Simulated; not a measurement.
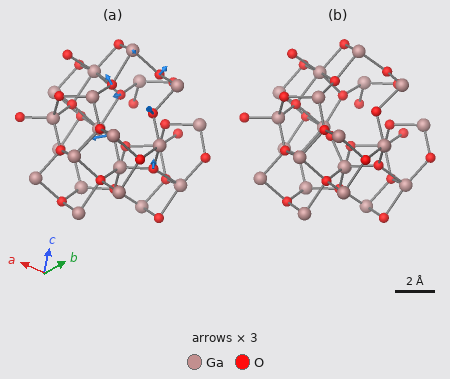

The structure of a defect cell of composition Ga63O96 before (left) and after (right) a relaxation, at one scale. The blue arrows give the displacements, 3 times their true length.

Style: ball-and-stick. Shown: the atoms within 5.0 Å of the atom that moves most (axes of the cell of the calculation (origin shifted)), from a free direction.

The calculation used an electronic-structure code, DFT, PBEsol, PAW, plane waves. Settings: plane-wave cutoff 420 eV; k-point mesh 1 × 1 × 1; mesh shifted by (0.25, 0.25, 0.25); collinear spin; atoms relaxed in a fixed cell; force threshold 0.03 eV/Å; at most 80 steps.

### What changed between the two?

Over 4 geometry steps the energy falls by 2.405 eV per cell of the calculation. The largest force component goes from 1.5 to 0.026 eV/Å. The largest move is that of an O atom, 0.43 Å along [3 −2 −1]. Largest moves by element: O 0.43 Å, Ga 0.09 Å. The cell doesn't change. Among the contacts that change: Ga–O 2.116 → 1.944 Å, Ga–O 2.124 → 2.000 Å, Ga–O 2.039 → 1.933 Å, Ga–O 1.856 → 1.962 Å. Bond angles that change, for instance: O–Ga–O 80.5° → 93.9°, O–Ga–O 79.8° → 91.7°, O–Ga–O 103.4° → 93.0°.

The PBEsol relaxation behind this (159 atoms in its input) took 36 s (wall time) on one NVIDIA GB300 GPU, with 8 threads of Arm Neoverse V2. The command was `dft run in.yaml --threads 8 --pin off --max-ram 118750MiB --runs-dir r --events-out ev --progress --plain --backend cuda --devices 0,`. The host was shared, so the time is rough. The program was a development build.
